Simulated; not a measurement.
**ZrH₅ClO₄: geometry relaxation**

ZrH₅ClO₄, computed with RKS PBE0-D4/def2-SVP.

The input holds or restrains some coordinates. It belongs to a series of runs on one base structure; here: pulled along the bonds that form and break, towards end A. Figures and captions count atoms from 1; the log counts them from 0 in places.

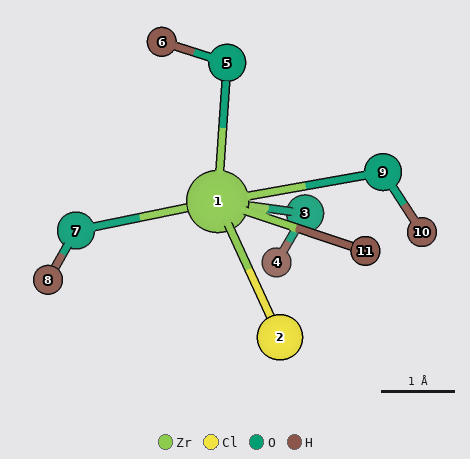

The starting structure (ball-and-stick view, seen at a tilt; atoms are numbered from 1 in the order of the input). Sticks mark near contacts. Bond lengths as drawn: Cl–Zr 2.87 Å, H–O 1.01 Å, H–Zr 2.55 Å and O–Zr 2.07 to 2.37 Å.

The input
```yaml
crystal:
  periodic: [false, false, false]
  atoms:
    - { symbol: Zr, position_ang: [0.0, 0.0, 0.0] }
    - { symbol: Cl, position_ang: [0.0, 0.0, 2.87] }
    - { symbol: O, position_ang: [1.952, 0.0, -0.6893] }
    - { symbol: H, position_ang: [2.2684, -0.9521, -0.806] }
    - { symbol: O, position_ang: [-0.975, 1.6891, -0.6893] }
    - { symbol: H, position_ang: [-1.9328, 1.4584, -0.9117] }
    - { symbol: O, position_ang: [-0.975, -1.6891, -0.6893] }
    - { symbol: H, position_ang: [-1.4296, -2.1548, 0.0831] }
    - { symbol: O, position_ang: [1.2429, 1.8744, 0.7473] }
    - { symbol: H, position_ang: [2.0199, 1.5607, 1.3113] }
    - { symbol: H, position_ang: [0.8691, 1.3107, 2.002] }
basis:
  gaussian: { orbitals: def2-SVP }
hamiltonian:
  xc: pbe0
  dispersion: d4
relax:
  f_tol: 0.15
  max_steps: 25
  restrain:
    - { distance: [0, 8], at: 3.27, k: 30.0 }
    - { distance: [10, 1], at: 2.57, k: 30.0 }
    - { distance: [0, 1], at: 2.52, k: 30.0 }
    - { distance: [10, 8], at: 1.01, k: 30.0 }
```

Machine: 4 threads of Arm Neoverse V1, 24 GiB of memory available, shared host.

Run as:
```bash
dft run input.yaml --threads 4 --pin off --max-ram 5120MiB --backend cpu --events-out ev --progress --plain --runs-dir out
```

Log
```
The last accepted step is kept in [file] (removed where the run ends without a failure and the disk answers)
Engine: dft, aarch64-unknown-linux-gnu
Functional definition: PBE0
  parameter a = 0.25
  parameter kappa = 0.804
  parameter beta = 0.06672455060314922
  exchange = (1 - a)*pbe_x(kappa = kappa, mu = beta*pi^2/3) + a*exact_x
  correlation = pbe_c(beta = beta)
1351 factors; integrals over basis functions are off by at most 3.3e-4 eV
mean field evaluation 1: about -22033.7078 eV, gradient 1.0e2 eV
mean field evaluation 2: about -21737.1345 eV, gradient 3.6e2 eV
mean field evaluation 4: about -22052.1390 eV, gradient 2.4e1 eV
mean field evaluation 8: about -22053.2961 eV, gradient 3.5e-1 eV
mean field evaluation 16: about -22053.2963 eV, gradient 1.2e-4 eV
mean field -22053.29633051 eV, -810.4436918850 hartree, gradient 3.5e-5 eV, S^2 0.000000; 0 other end points of the search recorded, 0 dependent functions left out
the calculation of the forces begins
reference -22053.29640117 eV, -810.4436944817 hartree; 33, 33 occupied and 97, 97 virtual orbitals, 1351 factors
relax step   1: F+E_penalty+E_count = -22053.51308844 eV  Δ(F+E_penalty+E_count) = +0.000e0 eV  max|allowed force component| = 5.524e0 eV/Å  E_restraint = 25.55651680 eV  max|allowed force component, restraints' pulls added| = 2.501e1 eV/Å  Δτ_max = 0.0000 Å  (29 SCF iters, accepted)
  distance Zr 0 - O 8 = 2.3699 Å
  distance H 10 - Cl 1 = 1.7963 Å
  distance Zr 0 - Cl 1 = 2.8700 Å
  distance H 10 - O 8 = 1.4254 Å
these checks for a lower state are left out or cut short: starts, cluster_reference, orbital_swaps, neighbouring_geometries, increment
1351 factors; integrals over basis functions are off by at most 4.4e-4 eV
mean field -22053.99497764 eV, -810.4693666934 hartree, gradient 8.4e-6 eV, S^2 0.000000; 0 other end points of the search recorded, 0 dependent functions left out
[... from here on the field's lines of each further geometry are left out, up to the last ...]
relax step   2: F+E_penalty+E_count = -22054.20681756 eV  Δ(F+E_penalty+E_count) = -6.937e-1 eV  max|allowed force component| = 5.143e0 eV/Å  E_restraint = 11.12371978 eV  max|allowed force component, restraints' pulls added| = 1.620e1 eV/Å  Δτ_max = 0.1949 Å  (35 SCF iters, accepted)
relax step   3: F+E_penalty+E_count = -22055.08018843 eV  Δ(F+E_penalty+E_count) = -8.734e-1 eV  max|allowed force component| = 5.637e0 eV/Å  E_restraint = 3.35182691 eV  max|allowed force component, restraints' pulls added| = 6.874e0 eV/Å  Δτ_max = 0.1946 Å  (39 SCF iters, accepted)
relax step   4: F+E_penalty+E_count = -22056.05568003 eV  Δ(F+E_penalty+E_count) = -9.755e-1 eV  max|allowed force component| = 3.889e0 eV/Å  E_restraint = 0.64318971 eV  max|allowed force component, restraints' pulls added| = 4.048e0 eV/Å  Δτ_max = 0.1948 Å  (31 SCF iters, accepted)
relax step   5: F+E_penalty+E_count = -22056.71358752 eV  Δ(F+E_penalty+E_count) = -6.579e-1 eV  max|allowed force component| = 2.432e0 eV/Å  E_restraint = 0.04692711 eV  max|allowed force component, restraints' pulls added| = 1.644e0 eV/Å  Δτ_max = 0.1932 Å  (33 SCF iters, accepted)
relax step   6: F+E_penalty+E_count = -22056.93342895 eV  Δ(F+E_penalty+E_count) = -2.198e-1 eV  max|allowed force component| = 1.394e0 eV/Å  E_restraint = 0.02663066 eV  max|allowed force component, restraints' pulls added| = 8.431e-1 eV/Å  Δτ_max = 0.2000 Å  (30 SCF iters, accepted)
relax step   7: F+E_penalty+E_count = -22057.05714285 eV  Δ(F+E_penalty+E_count) = -1.237e-1 eV  max|allowed force component| = 1.014e0 eV/Å  E_restraint = 0.02038696 eV  max|allowed force component, restraints' pulls added| = 3.875e-1 eV/Å  Δτ_max = 0.2000 Å  (29 SCF iters, accepted)
relax step   8: F+E_penalty+E_count = -22057.14696660 eV  Δ(F+E_penalty+E_count) = -8.982e-2 eV  max|allowed force component| = 9.474e-1 eV/Å  E_restraint = 0.02390279 eV  max|allowed force component, restraints' pulls added| = 3.568e-1 eV/Å  Δτ_max = 0.2000 Å  (37 SCF iters, accepted)
relax step   9: F+E_penalty+E_count = -22057.20140709 eV  Δ(F+E_penalty+E_count) = -5.444e-2 eV  max|allowed force component| = 1.029e0 eV/Å  E_restraint = 0.02434433 eV  max|allowed force component, restraints' pulls added| = 2.474e-1 eV/Å  Δτ_max = 0.2000 Å  (30 SCF iters, accepted)
relax step  10: F+E_penalty+E_count = -22057.21888800 eV  Δ(F+E_penalty+E_count) = -1.748e-2 eV  max|allowed force component| = 8.434e-1 eV/Å  E_restraint = 0.02460270 eV  max|allowed force component, restraints' pulls added| = 4.872e-1 eV/Å  Δτ_max = 0.1392 Å  (30 SCF iters, accepted)
relax step  11: F+E_penalty+E_count = -22057.23775904 eV  Δ(F+E_penalty+E_count) = -1.887e-2 eV  max|allowed force component| = 1.029e0 eV/Å  E_restraint = 0.02360138 eV  max|allowed force component, restraints' pulls added| = 3.483e-1 eV/Å  Δτ_max = 0.1085 Å  (30 SCF iters, accepted)
the calculation of the forces begins
reference -22057.03131011 eV, -810.5809498536 hartree; 33, 33 occupied and 97, 97 virtual orbitals, 1352 factors
relax step  12: F+E_penalty+E_count = -22057.24617466 eV  Δ(F+E_penalty+E_count) = -8.416e-3 eV  max|allowed force component| = 8.530e-1 eV/Å  E_restraint = 0.02358867 eV  max|allowed force component, restraints' pulls added| = 7.774e-2 eV/Å  Δτ_max = 0.1065 Å  (32 SCF iters, accepted)
```

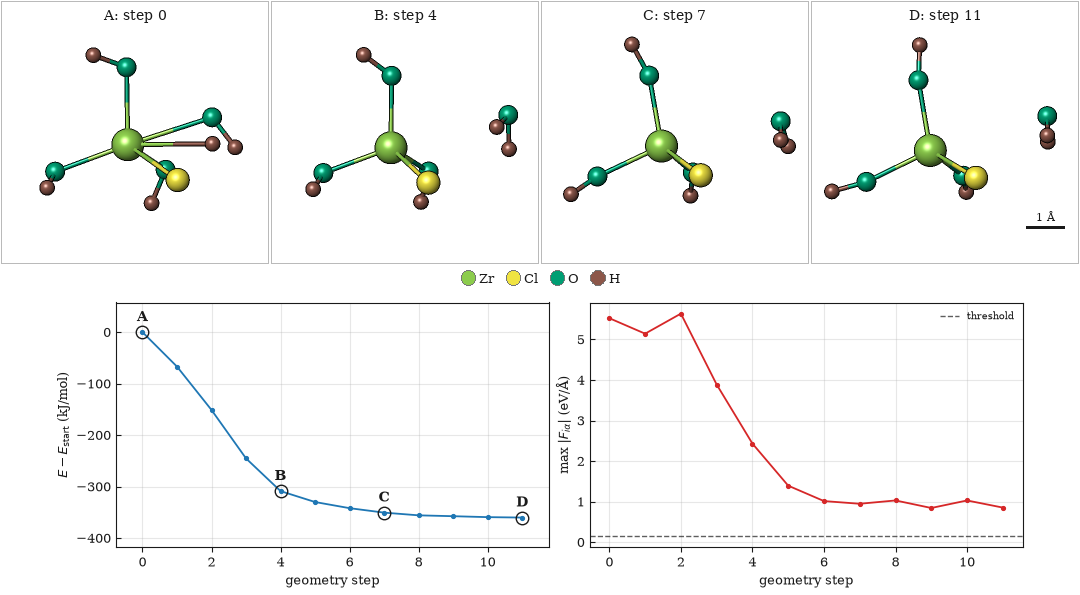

Frames of the restrained relaxation (ball-and-stick view, seen at a tilt) above the curves, on which the letters mark them (the first geometry is step 0 here and step 1 in the log).

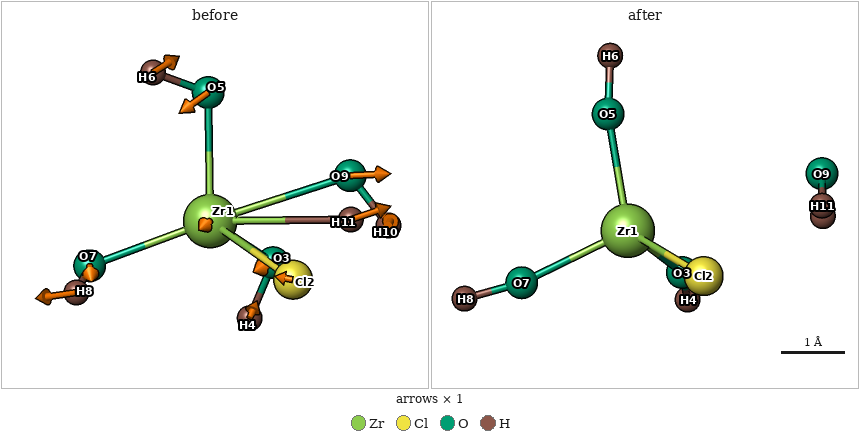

Before (left) and after (right) the restrained relaxation, at one scale (ball-and-stick view, seen at a tilt). The orange arrows give the displacements, at true length. Over 11 geometry steps the energy falls by 360.2 kJ/mol. The largest force component goes from 5.5 to 0.85 eV/Å. The atom that moves furthest after the best rigid fit is H8 (0.82 Å). By element the largest moves are H 0.82 Å, O 0.73 Å, Zr 0.38 Å, Cl 0.32 Å. Among the contacts that change: Zr1–O9 2.370 → 3.258 Å, Zr1–H11 2.546 → 3.239 Å, O9–H11 1.425 → 0.984 Å, Zr1–Cl2 2.870 → 2.493 Å. New bonds form: O9–H11 (1.43 → 0.98 Å). Bonds break: Zr1–O9 (2.37 → 3.26 Å). Among the angles that change: Zr1–O7–H8 109.5° → 169.4°, Zr1–O5–H6 109.5° → 165.7°, Zr1–O3–H4 109.5° → 157.6°. (Atoms are counted from 1 in the order of the input.)

```
  distance Zr 0 - O 8 = 3.2575 Å
  distance H 10 - Cl 1 = 2.5691 Å
  distance Zr 0 - Cl 1 = 2.4929 Å
  distance H 10 - O 8 = 0.9839 Å
1352 factors; integrals over basis functions are off by at most 8.9e-4 eV
mean field -22057.03123930 eV, -810.5809472516 hartree, gradient 8.6e-6 eV, S^2 0.000000; 1 other end points of the search recorded, 0 dependent functions left out
the calculation of the forces begins
reference -22057.03131011 eV, -810.5809498536 hartree; 33, 33 occupied and 97, 97 virtual orbitals, 1352 factors
Total energy: -22057.24624547 eV, -810.5888485825 hartree
Atom 0 at    -0.225650    -0.241068     0.202585 Å, force     0.153443     0.318843     0.853009 eV/Å
Atom 1 at    -0.229189    -0.091350     2.690993 Å, force     0.027394    -0.031472    -0.813460 eV/Å
Atom 2 at     1.578488    -0.321846    -0.458082 Å, force     0.053062     0.004683     0.026242 eV/Å
Atom 3 at     2.320830    -0.648792    -0.966847 Å, force    -0.038237    -0.001210     0.000654 eV/Å
Atom 4 at    -1.260590     1.110626    -0.654266 Å, force     0.007429    -0.033031     0.026229 eV/Å
Atom 5 at    -1.567889     1.893897    -1.108538 Å, force     0.014076     0.021350     0.004268 eV/Å
Atom 6 at    -1.044181    -1.904793    -0.224311 Å, force     0.017849     0.012278     0.024095 eV/Å
Atom 7 at    -1.572470    -2.642188    -0.525877 Å, force    -0.006107     0.004624    -0.002455 eV/Å
Atom 8 at     1.521621     2.304405     1.241301 Å, force    -0.380703    -0.576747     0.569436 eV/Å
Atom 9 at     2.235482     1.737098     0.924493 Å, force    -0.012023    -0.012606    -0.001724 eV/Å
Atom 10 at     1.283447     1.901312     2.106648 Å, force     0.163817     0.293288    -0.686295 eV/Å
Dipole moment:     0.128406    -0.345102    -0.763270 e Å
```

Trajectory as extended XYZ (Å, eV, eV/Å), 12 frames, from step=1 to step=12
```
11
Properties=species:S:1:pos:R:3:forces:R:3 step=1 energy=-22053.51309
Zr    0.0000    0.0000    0.0000    1.6143   2.7823  -1.1657
Cl    0.0000    0.0000    2.8700    0.3409   0.3140  -1.8635
O     1.9520    0.0000   -0.6893   -1.8121  -3.0099   0.4288
H     2.2684   -0.9521   -0.8060   -0.4395   1.6709  -0.1337
O    -0.9750    1.6891   -0.6893   -1.0734  -3.2006   0.3890
H    -1.9328    1.4584   -0.9117    1.6826   0.5972   0.2217
O    -0.9750   -1.6891   -0.6893    0.2121   1.0167   2.8206
H    -1.4296   -2.1548    0.0831    0.6563   0.5205  -1.6845
O     1.2429    1.8744    0.7473   -0.3577  -2.5013   5.5243
H     2.0199    1.5607    1.3113    0.0528   0.8166  -2.2278
H     0.8691    1.3107    2.0020   -0.8764   0.9938  -2.3091
11
Properties=species:S:1:pos:R:3:forces:R:3 step=2 energy=-22054.20682
Zr   -0.0702   -0.1028    0.0224    2.6511   4.3668  -0.4221
Cl   -0.0689   -0.1061    2.8254    0.0408  -0.1002  -2.2091
O     1.9206   -0.0227   -0.6796   -2.4587  -2.2133   0.8566
H     2.2671   -0.9443   -0.8089   -0.2487   1.0834  -0.1150
O    -0.9754    1.6511   -0.6805   -0.4926  -3.3321   0.6993
H    -1.9241    1.4628   -0.9116    1.1050   0.4589   0.1031
O    -0.9763   -1.6879   -0.6735   -0.2371   0.0785   1.6345
H    -1.4282   -2.1551    0.0738    0.2185   0.0224  -1.0583
O     1.3050    2.0000    0.8735   -1.8736  -3.2824   5.1426
H     2.0498    1.5588    1.3085    2.0761   0.4351  -1.6160
H     0.9405    1.4436    1.8786   -0.7809   2.4830  -3.0156
11
Properties=species:S:1:pos:R:3:forces:R:3 step=3 energy=-22055.08019
Zr   -0.1222   -0.1813    0.0490    3.4393   5.6373   0.1423
Cl   -0.1377   -0.2179    2.7400   -0.0492  -0.1674  -2.1944
O     1.8738   -0.0488   -0.6604   -2.6133  -1.5813   1.0480
H     2.2649   -0.9347   -0.8105   -0.1078   0.5902  -0.1097
O    -0.9750    1.5963   -0.6647   -0.0414  -3.1296   0.8791
H    -1.9150    1.4678   -0.9117    0.5754   0.3064  -0.0054
O    -0.9847   -1.6962   -0.6617   -0.7071  -0.9629   0.3670
H    -1.4318   -2.1630    0.0650   -0.2319  -0.4924  -0.4441
O     1.3649    2.1049    0.9999   -0.7157  -2.2330   2.4093
H     2.1056    1.5598    1.2871    2.1971   0.3610  -1.6693
H     0.9972    1.6105    1.7962   -1.7454   1.6718  -0.4228
11
Properties=species:S:1:pos:R:3:forces:R:3 step=4 energy=-22056.05568
Zr   -0.1290   -0.1898    0.0487    2.4965   3.8887   0.2129
Cl   -0.1845   -0.3054    2.6177   -0.0102  -0.0285  -1.6672
O     1.7987   -0.0886   -0.6259   -1.6858  -1.1777   0.7337
H     2.2602   -0.9284   -0.8137   -0.1565   0.5208  -0.0269
O    -0.9729    1.5119   -0.6380   -0.2408  -2.0686   0.5347
H    -1.9080    1.4701   -0.9148    0.4988   0.2210   0.0329
O    -1.0023   -1.7196   -0.6541   -0.4149  -0.5710   0.1550
H    -1.4486   -2.1902    0.0605   -0.3435  -0.5897  -0.1839
O     1.4621    2.2336    1.1092    0.6027  -2.1347   0.8539
H     2.1697    1.5615    1.2394    0.6875   1.0154  -1.2830
H     0.9943    1.7422    1.7991   -1.4338   0.9242   0.6379
11
Properties=species:S:1:pos:R:3:forces:R:3 step=5 energy=-22056.71359
Zr   -0.1153   -0.1694   -0.0142    0.5619   0.8231   1.2254
Cl   -0.1911   -0.3414    2.4693   -0.0015   0.0588  -0.9397
O     1.7296   -0.1484   -0.5903    0.4214  -0.7826  -0.1846
H     2.2461   -0.9394   -0.8245   -0.1174   0.4909   0.0430
O    -0.9967    1.4220   -0.6306   -0.8949  -0.1058  -0.3176
H    -1.9218    1.4648   -0.9280    0.4500   0.2090   0.0808
O    -1.0272   -1.7495   -0.6400   -0.1047  -0.0824   0.2558
H    -1.4810   -2.2478    0.0503   -0.1977  -0.3760  -0.2076
O     1.5617    2.3266    1.2298    0.7026  -2.4318   0.4966
H     2.2325    1.5794    1.1968   -0.7043   1.5257  -0.4093
H     1.0031    1.9004    1.9095   -0.1155   0.6712  -0.0427
11
Properties=species:S:1:pos:R:3:forces:R:3 step=6 energy=-22056.93343
Zr   -0.1247   -0.1395   -0.0127    0.4644   0.6016   1.0371
Cl   -0.2251   -0.2841    2.4735    0.0061   0.0623  -0.8737
O     1.7060   -0.1841   -0.6340    0.1141  -0.2471  -0.0195
H     2.2583   -0.9347   -0.8760    0.0571   0.1001  -0.0626
O    -1.0750    1.3574   -0.7537   -0.3253  -0.0558  -0.0482
H    -1.9984    1.4709   -1.0005    0.0831   0.1496  -0.0693
O    -1.0073   -1.7531   -0.5859   -0.0300   0.0264   0.2352
H    -1.5121   -2.2966    0.0251   -0.1740  -0.3370  -0.1277
O     1.5803    2.3048    1.3098   -0.0604  -1.3938   0.5785
H     2.3185    1.6695    1.2108   -0.3238   0.5731  -0.2034
H     1.1194    1.8869    2.0717    0.1887   0.5205  -0.4465
11
Properties=species:S:1:pos:R:3:forces:R:3 step=7 energy=-22057.05714
Zr   -0.1084   -0.1216    0.0181    0.1414   0.2530   1.0139
Cl   -0.2316   -0.2440    2.5085    0.0529   0.1003  -0.8399
O     1.7044   -0.2359   -0.6487    0.1018  -0.2445  -0.1024
H     2.2135   -0.9372   -1.0710   -0.0028   0.1839   0.0591
O    -1.0822    1.3183   -0.7981   -0.2362  -0.0478  -0.0347
H    -1.9632    1.5128   -1.1298    0.1231   0.0939  -0.0147
O    -1.0094   -1.7495   -0.4715   -0.1358  -0.0876   0.3875
H    -1.5425   -2.4047   -0.0009    0.1503   0.1052  -0.3123
O     1.5623    2.3111    1.3956   -0.5381  -0.8215   0.4958
H     2.3347    1.7532    1.2319   -0.0059   0.1002  -0.0178
H     1.1623    1.8949    2.1939    0.3493   0.3646  -0.6346
11
Properties=species:S:1:pos:R:3:forces:R:3 step=8 energy=-22057.14697
Zr   -0.1610   -0.1288    0.0386    0.1520   0.4085   0.9474
Cl   -0.2899   -0.1146    2.5274    0.0491  -0.0174  -0.7285
O     1.6370   -0.2622   -0.6531    0.2663  -0.2631  -0.0993
H     2.3007   -0.8209   -1.0752   -0.2517   0.2409   0.1199
O    -1.1952    1.2156   -0.8449   -0.2641   0.1311  -0.0514
H    -1.9744    1.6331   -1.2251    0.2975  -0.0874   0.0849
O    -1.0313   -1.7768   -0.3409   -0.1787  -0.3568   0.1748
H    -1.5488   -2.5598   -0.1247    0.1633   0.2262  -0.1757
O     1.5756    2.2498    1.4281   -0.3921  -0.5606   0.5428
H     2.3984    1.8005    1.1984   -0.0315   0.0070   0.0327
H     1.3289    1.8613    2.2995    0.1900   0.2717  -0.8476
11
Properties=species:S:1:pos:R:3:forces:R:3 step=9 energy=-22057.20141
Zr   -0.2005   -0.1797    0.1158    0.0967   0.1614   1.0293
Cl   -0.2924   -0.1112    2.6052    0.0417  -0.0076  -0.7998
O     1.6225   -0.2825   -0.4955    0.0419  -0.0669  -0.0506
H     2.2853   -0.7075   -1.0404    0.0343   0.0072  -0.0118
O    -1.1744    1.2122   -0.7466   -0.2474   0.0304  -0.0999
H    -1.8201    1.7578   -1.2001    0.1753  -0.0471   0.0718
O    -1.0423   -1.8437   -0.3053    0.0668   0.1689   0.0994
H    -1.5578   -2.6501   -0.2868    0.0337   0.0472  -0.0735
O     1.5572    2.2746    1.3430   -0.2529  -0.6403   0.4720
H     2.3363    1.7849    1.0433   -0.1527   0.0473   0.0581
H     1.3262    1.8425    2.1956    0.1624   0.2996  -0.6947
11
Properties=species:S:1:pos:R:3:forces:R:3 step=10 energy=-22057.21889
Zr   -0.1767   -0.1875    0.1670   -0.3014   0.1138   0.8434
Cl   -0.2669   -0.1090    2.6567    0.1266   0.0279  -0.8034
O     1.6118   -0.3200   -0.5267    0.0698   0.0641   0.0784
H     2.2942   -0.7244   -1.0612    0.0483  -0.0012  -0.0328
O    -1.2240    1.1634   -0.6788    0.3122  -0.4129   0.2928
H    -1.6888    1.8041   -1.1995   -0.2107   0.3645  -0.2504
O    -1.0306   -1.8431   -0.2393    0.3209   0.4268   0.1141
H    -1.5509   -2.6230   -0.3947   -0.1795  -0.2426  -0.0786
O     1.5480    2.3151    1.3362   -0.6373  -0.4923   0.5530
H     2.2367    1.7428    0.9902    0.2596  -0.1560  -0.0666
H     1.2873    1.8789    2.1782    0.1917   0.3081  -0.6498
11
Properties=species:S:1:pos:R:3:forces:R:3 step=11 energy=-22057.23776
Zr   -0.2245   -0.2278    0.1966    0.5408   0.4626   1.0288
Cl   -0.2285   -0.0924    2.6859   -0.0141  -0.0115  -0.8132
O     1.6042   -0.3294   -0.4188   -0.1503   0.0243  -0.0209
H     2.2564   -0.6336   -1.0502    0.0335  -0.0172   0.0142
O    -1.2272    1.1304   -0.6804   -0.0807  -0.0071  -0.0348
H    -1.6256    1.8554   -1.1599    0.0295   0.0167   0.0165
O    -1.0265   -1.8915   -0.2255   -0.1407  -0.1793  -0.0636
H    -1.5645   -2.6369   -0.4893    0.0133   0.0090  -0.0048
O     1.5424    2.2950    1.2588   -0.3830  -0.5756   0.5771
H     2.2627    1.7121    0.9860   -0.0336   0.0034  -0.0229
H     1.2710    1.9160    2.1249    0.1853   0.2747  -0.6765
11
Properties=species:S:1:pos:R:3:forces:R:3 step=12 energy=-22057.24618
Zr   -0.2256   -0.2411    0.2026    0.1534   0.3188   0.8530
Cl   -0.2292   -0.0914    2.6910    0.0274  -0.0315  -0.8135
O     1.5785   -0.3218   -0.4581    0.0531   0.0047   0.0262
H     2.3208   -0.6488   -0.9668   -0.0382  -0.0012   0.0007
O    -1.2606    1.1106   -0.6543    0.0074  -0.0330   0.0262
H    -1.5679    1.8939   -1.1085    0.0141   0.0214   0.0043
O    -1.0442   -1.9048   -0.2243    0.0178   0.0123   0.0241
H    -1.5725   -2.6422   -0.5259   -0.0061   0.0046  -0.0025
O     1.5216    2.3044    1.2413   -0.3807  -0.5767   0.5694
H     2.2355    1.7371    0.9245   -0.0120  -0.0126  -0.0017
H     1.2834    1.9013    2.1066    0.1638   0.2933  -0.6863
```

Results in brief

- outcome: converged under the restraints of the input
- total energy: −22057.2462 eV
- mean-field energy: −22057.0313 eV
- largest force (length of the vector) at the end, held atoms and coordinates included: 0.923 eV/Å
- wall time: 37 s (CPU time 2.3 min)
- peak memory: 0.35 GiB
